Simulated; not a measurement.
Run report: WH₇ClO₅, molecular dynamics (part 1 of 3)

- system: WH₇ClO₅
- method: RHF/def2-SVP

It belongs to a series of runs on one base structure; here: dynamics from the highest image of the converged band. Figures and captions count atoms from 1; the log counts them from 0 in places.

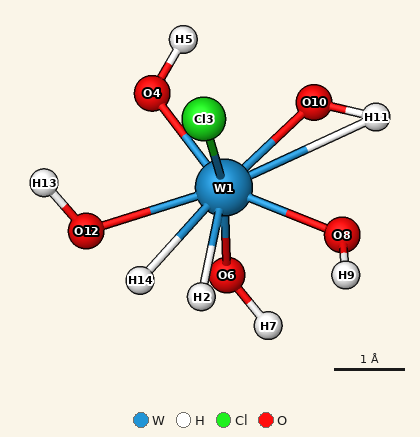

**Figure 1.** The structure as given in the input (ball-and-stick view, seen at a tilt; atoms are numbered from 1 in the order of the input). Sticks mark near contacts. Bond lengths as drawn: Cl–W 2.39 Å, H–O 0.94 to 0.95 Å, H–W 1.96 to 2.44 Å and O–W 1.85 to 2.08 Å.

## Input file
```yaml
crystal:
  periodic: [false, false, false]
  atoms:
    - { symbol: W, position_ang: [0.178733, 0.373499, 0.065356] }
    - { symbol: H, position_ang: [0.653167, -0.673385, 1.650271] }
    - { symbol: Cl, position_ang: [2.539909, 0.091249, -0.203024] }
    - { symbol: O, position_ang: [0.277621, 2.172302, -0.478761] }
    - { symbol: H, position_ang: [0.168934, 2.369751, -1.399952] }
    - { symbol: O, position_ang: [-1.511072, 0.336312, 0.814026] }
    - { symbol: H, position_ang: [-2.085518, -0.393939, 0.996276] }
    - { symbol: O, position_ang: [0.019365, -1.519864, -0.343002] }
    - { symbol: H, position_ang: [0.43885, -2.181381, 0.184899] }
    - { symbol: O, position_ang: [-0.295485, 0.321265, -1.771609] }
    - { symbol: H, position_ang: [-0.397737, -0.559101, -2.112279] }
    - { symbol: O, position_ang: [0.689697, 1.426562, 1.790409] }
    - { symbol: H, position_ang: [1.335095, 2.109059, 1.655953] }
    - { symbol: H, position_ang: [0.842943, 0.169973, 1.978738] }
basis:
  gaussian: { orbitals: def2-SVP }
hamiltonian:
  xc: hf
md:
  timestep: 0.5
  n_steps: 200
  ensemble: nve
  temperature: 300.0
  initial_velocities: maxwell_boltzmann
  seed: 6909
```

Hardware: 4 threads of Arm Neoverse V2, 24 GiB of memory available, shared host.

Launched with:
```bash
dft run input.yaml --threads 4 --pin off --max-ram 5120MiB --backend cpu --events-out ev --progress --plain --runs-dir out
```

## Output
```
Engine: dft, aarch64-unknown-linux-gnu
Functional definition: HF
  exchange = exact_x
  correlation = 0
1611 factors; integrals over basis functions are off by at most 3.4e-4 eV
mean field evaluation 1: about -24582.1230 eV, gradient 8.2e1 eV
mean field evaluation 2: about -24582.4161 eV, gradient 8.2e1 eV
mean field evaluation 4: about -24594.8344 eV, gradient 9.4e0 eV
mean field evaluation 8: about -24595.0745 eV, gradient 8.9e-1 eV
mean field -24595.07759165 eV, -903.8524303509 hartree, gradient 6.4e-5 eV, S^2 0.000000; 0 other end points of the search recorded, 0 dependent functions left out
the calculation of the forces begins
reference -24595.07759165 eV, -903.8524303509 hartree; 39, 39 occupied and 116, 116 virtual orbitals, 1611 factors
md step     0: t =     0.00 fs  T =   300.0 K  F+E_penalty+E_count = -24595.07759165 eV  E_kin = 0.465336 eV  conserved = -24594.61225566 eV  (45 SCF iters)
these checks for a lower state are left out or cut short: starts, cluster_reference, orbital_swaps, neighbouring_geometries, increment
1611 factors; integrals over basis functions are off by at most 3.4e-4 eV
mean field evaluation 16: about -24594.5927 eV, gradient 1.7e-2 eV
mean field -24595.07185905 eV, -903.8522196818 hartree, gradient 1.9e-5 eV, S^2 0.000000; 0 other end points of the search recorded, 0 dependent functions left out
the calculation of the forces begins
reference -24595.07185905 eV, -903.8522196818 hartree; 39, 39 occupied and 116, 116 virtual orbitals, 1611 factors
md step     1: t =     0.50 fs  T =   296.4 K  F+E_penalty+E_count = -24595.07185905 eV  E_kin = 0.459789 eV  conserved = -24594.61207034 eV  (45 SCF iters)
[... from here on the SCF iterations and repeated set-up lines of each step are left out, up to the last step ...]
md step     2: t =     1.00 fs  T =   287.1 K  F+E_penalty+E_count = -24595.05705468 eV  E_kin = 0.445368 eV  conserved = -24594.61168621 eV  (45 SCF iters)
md step     3: t =     1.50 fs  T =   275.7 K  F+E_penalty+E_count = -24595.03900971 eV  E_kin = 0.427698 eV  conserved = -24594.61131191 eV  (45 SCF iters)
md step     4: t =     2.00 fs  T =   265.8 K  F+E_penalty+E_count = -24595.02347284 eV  E_kin = 0.412343 eV  conserved = -24594.61112986 eV  (45 SCF iters)
md step     5: t =     2.50 fs  T =   259.2 K  F+E_penalty+E_count = -24595.01328600 eV  E_kin = 0.402083 eV  conserved = -24594.61120343 eV  (45 SCF iters)
md step     6: t =     3.00 fs  T =   255.2 K  F+E_penalty+E_count = -24595.00737752 eV  E_kin = 0.395920 eV  conserved = -24594.61145720 eV  (45 SCF iters)
md step     7: t =     3.50 fs  T =   251.5 K  F+E_penalty+E_count = -24595.00189424 eV  E_kin = 0.390162 eV  conserved = -24594.61173247 eV  (45 SCF iters)
md step     8: t =     4.00 fs  T =   245.5 K  F+E_penalty+E_count = -24594.99266050 eV  E_kin = 0.380793 eV  conserved = -24594.61186764 eV  (45 SCF iters)
md step     9: t =     4.50 fs  T =   235.9 K  F+E_penalty+E_count = -24594.97770077 eV  E_kin = 0.365931 eV  conserved = -24594.61176932 eV  (45 SCF iters)
md step    10: t =     5.00 fs  T =   223.8 K  F+E_penalty+E_count = -24594.95867038 eV  E_kin = 0.347206 eV  conserved = -24594.61146445 eV  (45 SCF iters)
md step    11: t =     5.50 fs  T =   212.3 K  F+E_penalty+E_count = -24594.94035906 eV  E_kin = 0.329243 eV  conserved = -24594.61111565 eV  (44 SCF iters)
md step    12: t =     6.00 fs  T =   204.5 K  F+E_penalty+E_count = -24594.92813448 eV  E_kin = 0.317190 eV  conserved = -24594.61094401 eV  (45 SCF iters)
md step    13: t =     6.50 fs  T =   202.1 K  F+E_penalty+E_count = -24594.92459347 eV  E_kin = 0.313525 eV  conserved = -24594.61106824 eV  (45 SCF iters)
md step    14: t =     7.00 fs  T =   204.0 K  F+E_penalty+E_count = -24594.92781368 eV  E_kin = 0.316419 eV  conserved = -24594.61139486 eV  (45 SCF iters)
md step    15: t =     7.50 fs  T =   207.0 K  F+E_penalty+E_count = -24594.93277943 eV  E_kin = 0.321098 eV  conserved = -24594.61168185 eV  (45 SCF iters)
md step    16: t =     8.00 fs  T =   208.4 K  F+E_penalty+E_count = -24594.93503976 eV  E_kin = 0.323320 eV  conserved = -24594.61171963 eV  (45 SCF iters)
md step    17: t =     8.50 fs  T =   207.9 K  F+E_penalty+E_count = -24594.93392438 eV  E_kin = 0.322455 eV  conserved = -24594.61146951 eV  (45 SCF iters)
md step    18: t =     9.00 fs  T =   207.7 K  F+E_penalty+E_count = -24594.93320202 eV  E_kin = 0.322126 eV  conserved = -24594.61107584 eV  (45 SCF iters)
md step    19: t =     9.50 fs  T =   211.6 K  F+E_penalty+E_count = -24594.93892378 eV  E_kin = 0.328146 eV  conserved = -24594.61077745 eV  (45 SCF iters)
md step    20: t =    10.00 fs  T =   222.4 K  F+E_penalty+E_count = -24594.95579126 eV  E_kin = 0.345014 eV  conserved = -24594.61077727 eV  (77 SCF iters)
md step    21: t =    10.50 fs  T =   240.4 K  F+E_penalty+E_count = -24594.98408108 eV  E_kin = 0.372951 eV  conserved = -24594.61113044 eV  (45 SCF iters)
md step    22: t =    11.00 fs  T =   262.5 K  F+E_penalty+E_count = -24595.01885859 eV  E_kin = 0.407160 eV  conserved = -24594.61169884 eV  (44 SCF iters)
md step    23: t =    11.50 fs  T =   283.6 K  F+E_penalty+E_count = -24595.05215913 eV  E_kin = 0.439971 eV  conserved = -24594.61218843 eV  (44 SCF iters)
md step    24: t =    12.00 fs  T =   299.9 K  F+E_penalty+E_count = -24595.07749722 eV  E_kin = 0.465225 eV  conserved = -24594.61227191 eV  (44 SCF iters)
md step    25: t =    12.50 fs  T =   311.3 K  F+E_penalty+E_count = -24595.09465528 eV  E_kin = 0.482836 eV  conserved = -24594.61181882 eV  (44 SCF iters)
md step    26: t =    13.00 fs  T =   322.5 K  F+E_penalty+E_count = -24595.11127257 eV  E_kin = 0.500163 eV  conserved = -24594.61110988 eV  (45 SCF iters)
md step    27: t =    13.50 fs  T =   340.2 K  F+E_penalty+E_count = -24595.13834854 eV  E_kin = 0.527627 eV  conserved = -24594.61072168 eV  (45 SCF iters)
md step    28: t =    14.00 fs  T =   367.9 K  F+E_penalty+E_count = -24595.18173609 eV  E_kin = 0.570730 eV  conserved = -24594.61100571 eV  (45 SCF iters)
md step    29: t =    14.50 fs  T =   403.2 K  F+E_penalty+E_count = -24595.23707576 eV  E_kin = 0.625334 eV  conserved = -24594.61174154 eV  (46 SCF iters)
md step    30: t =    15.00 fs  T =   438.8 K  F+E_penalty+E_count = -24595.29300894 eV  E_kin = 0.680611 eV  conserved = -24594.61239800 eV  (45 SCF iters)
md step    31: t =    15.50 fs  T =   468.4 K  F+E_penalty+E_count = -24595.33914102 eV  E_kin = 0.726548 eV  conserved = -24594.61259302 eV  (44 SCF iters)
md step    32: t =    16.00 fs  T =   489.8 K  F+E_penalty+E_count = -24595.37205987 eV  E_kin = 0.759781 eV  conserved = -24594.61227849 eV  (45 SCF iters)
md step    33: t =    16.50 fs  T =   505.8 K  F+E_penalty+E_count = -24595.39629745 eV  E_kin = 0.784624 eV  conserved = -24594.61167377 eV  (44 SCF iters)
md step    34: t =    17.00 fs  T =   522.1 K  F+E_penalty+E_count = -24595.42102066 eV  E_kin = 0.809901 eV  conserved = -24594.61111923 eV  (46 SCF iters)
md step    35: t =    17.50 fs  T =   544.0 K  F+E_penalty+E_count = -24595.45471381 eV  E_kin = 0.843787 eV  conserved = -24594.61092663 eV  (45 SCF iters)
md step    36: t =    18.00 fs  T =   573.2 K  F+E_penalty+E_count = -24595.50032457 eV  E_kin = 0.889095 eV  conserved = -24594.61123003 eV  (45 SCF iters)
md step    37: t =    18.50 fs  T =   606.9 K  F+E_penalty+E_count = -24595.55328004 eV  E_kin = 0.941408 eV  conserved = -24594.61187225 eV  (46 SCF iters)
md step    38: t =    19.00 fs  T =   639.3 K  F+E_penalty+E_count = -24595.60405520 eV  E_kin = 0.991635 eV  conserved = -24594.61242029 eV  (46 SCF iters)
md step    39: t =    19.50 fs  T =   665.6 K  F+E_penalty+E_count = -24595.64481866 eV  E_kin = 1.032400 eV  conserved = -24594.61241837 eV  (46 SCF iters)
md step    40: t =    20.00 fs  T =   686.1 K  F+E_penalty+E_count = -24595.67608125 eV  E_kin = 1.064256 eV  conserved = -24594.61182511 eV  (45 SCF iters)
md step    41: t =    20.50 fs  T =   706.4 K  F+E_penalty+E_count = -24595.70692473 eV  E_kin = 1.095729 eV  conserved = -24594.61119573 eV  (45 SCF iters)
md step    42: t =    21.00 fs  T =   732.2 K  F+E_penalty+E_count = -24595.74679165 eV  E_kin = 1.135679 eV  conserved = -24594.61111300 eV  (45 SCF iters)
md step    43: t =    21.50 fs  T =   764.4 K  F+E_penalty+E_count = -24595.79710398 eV  E_kin = 1.185604 eV  conserved = -24594.61150034 eV  (45 SCF iters)
md step    44: t =    22.00 fs  T =   799.6 K  F+E_penalty+E_count = -24595.85209636 eV  E_kin = 1.240226 eV  conserved = -24594.61186993 eV  (45 SCF iters)
md step    45: t =    22.50 fs  T =   834.1 K  F+E_penalty+E_count = -24595.90575964 eV  E_kin = 1.293781 eV  conserved = -24594.61197825 eV  (45 SCF iters)
md step    46: t =    23.00 fs  T =   866.4 K  F+E_penalty+E_count = -24595.95586063 eV  E_kin = 1.343961 eV  conserved = -24594.61189998 eV  (44 SCF iters)
md step    47: t =    23.50 fs  T =   897.1 K  F+E_penalty+E_count = -24596.00330684 eV  E_kin = 1.391556 eV  conserved = -24594.61175072 eV  (44 SCF iters)
md step    48: t =    24.00 fs  T =   927.6 K  F+E_penalty+E_count = -24596.05040081 eV  E_kin = 1.438807 eV  conserved = -24594.61159416 eV  (45 SCF iters)
md step    49: t =    24.50 fs  T =   959.4 K  F+E_penalty+E_count = -24596.09962562 eV  E_kin = 1.488121 eV  conserved = -24594.61150464 eV  (44 SCF iters)
md step    50: t =    25.00 fs  T =   993.3 K  F+E_penalty+E_count = -24596.15236091 eV  E_kin = 1.540781 eV  conserved = -24594.61157966 eV  (45 SCF iters)
md step    51: t =    25.50 fs  T =  1028.7 K  F+E_penalty+E_count = -24596.20746007 eV  E_kin = 1.595617 eV  conserved = -24594.61184304 eV  (44 SCF iters)
md step    52: t =    26.00 fs  T =  1063.1 K  F+E_penalty+E_count = -24596.26109975 eV  E_kin = 1.648968 eV  conserved = -24594.61213203 eV  (45 SCF iters)
md step    53: t =    26.50 fs  T =  1094.2 K  F+E_penalty+E_count = -24596.30935619 eV  E_kin = 1.697194 eV  conserved = -24594.61216220 eV  (44 SCF iters)
md step    54: t =    27.00 fs  T =  1122.0 K  F+E_penalty+E_count = -24596.35227542 eV  E_kin = 1.740426 eV  conserved = -24594.61184955 eV  (44 SCF iters)
md step    55: t =    27.50 fs  T =  1149.6 K  F+E_penalty+E_count = -24596.39467653 eV  E_kin = 1.783104 eV  conserved = -24594.61157283 eV  (73 SCF iters)
md step    56: t =    28.00 fs  T =  1179.0 K  F+E_penalty+E_count = -24596.44051668 eV  E_kin = 1.828727 eV  conserved = -24594.61178991 eV  (44 SCF iters)
md step    57: t =    28.50 fs  T =  1208.3 K  F+E_penalty+E_count = -24596.48654645 eV  E_kin = 1.874190 eV  conserved = -24594.61235663 eV  (44 SCF iters)
md step    58: t =    29.00 fs  T =  1232.5 K  F+E_penalty+E_count = -24596.52442366 eV  E_kin = 1.911758 eV  conserved = -24594.61266607 eV  (44 SCF iters)
md step    59: t =    29.50 fs  T =  1248.7 K  F+E_penalty+E_count = -24596.54933369 eV  E_kin = 1.936902 eV  conserved = -24594.61243218 eV  (44 SCF iters)
md step    60: t =    30.00 fs  T =  1258.7 K  F+E_penalty+E_count = -24596.56435327 eV  E_kin = 1.952411 eV  conserved = -24594.61194213 eV  (44 SCF iters)
md step    61: t =    30.50 fs  T =  1266.8 K  F+E_penalty+E_count = -24596.57660636 eV  E_kin = 1.964976 eV  conserved = -24594.61163052 eV  (45 SCF iters)
md step    62: t =    31.00 fs  T =  1276.0 K  F+E_penalty+E_count = -24596.59087921 eV  E_kin = 1.979205 eV  conserved = -24594.61167443 eV  (45 SCF iters)
md step    63: t =    31.50 fs  T =  1286.0 K  F+E_penalty+E_count = -24596.60670831 eV  E_kin = 1.994738 eV  conserved = -24594.61197034 eV  (45 SCF iters)
md step    64: t =    32.00 fs  T =  1294.1 K  F+E_penalty+E_count = -24596.61968924 eV  E_kin = 2.007368 eV  conserved = -24594.61232156 eV  (45 SCF iters)
md step    65: t =    32.50 fs  T =  1297.0 K  F+E_penalty+E_count = -24596.62442357 eV  E_kin = 2.011846 eV  conserved = -24594.61257780 eV  (44 SCF iters)
md step    66: t =    33.00 fs  T =  1292.3 K  F+E_penalty+E_count = -24596.61707287 eV  E_kin = 2.004456 eV  conserved = -24594.61261717 eV  (44 SCF iters)
md step    67: t =    33.50 fs  T =  1279.8 K  F+E_penalty+E_count = -24596.59744996 eV  E_kin = 1.985128 eV  conserved = -24594.61232245 eV  (45 SCF iters)
md step    68: t =    34.00 fs  T =  1262.9 K  F+E_penalty+E_count = -24596.57069531 eV  E_kin = 1.958985 eV  conserved = -24594.61171059 eV  (44 SCF iters)
md step    69: t =    34.50 fs  T =  1247.7 K  F+E_penalty+E_count = -24596.54652663 eV  E_kin = 1.935381 eV  conserved = -24594.61114552 eV  (45 SCF iters)
md step    70: t =    35.00 fs  T =  1239.3 K  F+E_penalty+E_count = -24596.53345603 eV  E_kin = 1.922287 eV  conserved = -24594.61116915 eV  (45 SCF iters)
md step    71: t =    35.50 fs  T =  1237.2 K  F+E_penalty+E_count = -24596.53097316 eV  E_kin = 1.919115 eV  conserved = -24594.61185776 eV  (45 SCF iters)
md step    72: t =    36.00 fs  T =  1235.3 K  F+E_penalty+E_count = -24596.52871104 eV  E_kin = 1.916122 eV  conserved = -24594.61258936 eV  (45 SCF iters)
md step    73: t =    36.50 fs  T =  1226.7 K  F+E_penalty+E_count = -24596.51552507 eV  E_kin = 1.902826 eV  conserved = -24594.61269863 eV  (44 SCF iters)
md step    74: t =    37.00 fs  T =  1210.3 K  F+E_penalty+E_count = -24596.48939343 eV  E_kin = 1.877293 eV  conserved = -24594.61210057 eV  (45 SCF iters)
md step    75: t =    37.50 fs  T =  1191.3 K  F+E_penalty+E_count = -24596.45902457 eV  E_kin = 1.847792 eV  conserved = -24594.61123231 eV  (44 SCF iters)
md step    76: t =    38.00 fs  T =  1177.8 K  F+E_penalty+E_count = -24596.43747554 eV  E_kin = 1.826836 eV  conserved = -24594.61063996 eV  (45 SCF iters)
md step    77: t =    38.50 fs  T =  1175.4 K  F+E_penalty+E_count = -24596.43381245 eV  E_kin = 1.823182 eV  conserved = -24594.61063067 eV  (45 SCF iters)
md step    78: t =    39.00 fs  T =  1184.4 K  F+E_penalty+E_count = -24596.44825881 eV  E_kin = 1.837107 eV  conserved = -24594.61115185 eV  (45 SCF iters)
md step    79: t =    39.50 fs  T =  1199.7 K  F+E_penalty+E_count = -24596.47284515 eV  E_kin = 1.860953 eV  conserved = -24594.61189261 eV  (46 SCF iters)
md step    80: t =    40.00 fs  T =  1214.4 K  F+E_penalty+E_count = -24596.49619632 eV  E_kin = 1.883740 eV  conserved = -24594.61245669 eV  (45 SCF iters)
md step    81: t =    40.50 fs  T =  1223.1 K  F+E_penalty+E_count = -24596.50976291 eV  E_kin = 1.897247 eV  conserved = -24594.61251610 eV  (45 SCF iters)
md step    82: t =    41.00 fs  T =  1225.6 K  F+E_penalty+E_count = -24596.51301651 eV  E_kin = 1.901066 eV  conserved = -24594.61195049 eV  (46 SCF iters)
md step    83: t =    41.50 fs  T =  1227.5 K  F+E_penalty+E_count = -24596.51500878 eV  E_kin = 1.903946 eV  conserved = -24594.61106298 eV  (45 SCF iters)
md step    84: t =    42.00 fs  T =  1237.0 K  F+E_penalty+E_count = -24596.52930313 eV  E_kin = 1.918738 eV  conserved = -24594.61056516 eV  (45 SCF iters)
md step    85: t =    42.50 fs  T =  1258.6 K  F+E_penalty+E_count = -24596.56326947 eV  E_kin = 1.952292 eV  conserved = -24594.61097796 eV  (45 SCF iters)
md step    86: t =    43.00 fs  T =  1288.5 K  F+E_penalty+E_count = -24596.61060452 eV  E_kin = 1.998591 eV  conserved = -24594.61201350 eV  (45 SCF iters)
md step    87: t =    43.50 fs  T =  1316.9 K  F+E_penalty+E_count = -24596.65552881 eV  E_kin = 2.042657 eV  conserved = -24594.61287207 eV  (44 SCF iters)
md step    88: t =    44.00 fs  T =  1335.5 K  F+E_penalty+E_count = -24596.68456812 eV  E_kin = 2.071537 eV  conserved = -24594.61303148 eV  (75 SCF iters)
```

Time and hardware: the run behind this (14 atoms in its input) took 5.8 min of wall time on 4 threads of Arm Neoverse V2. The machine was shared, so the time is rough. The program was a development build.
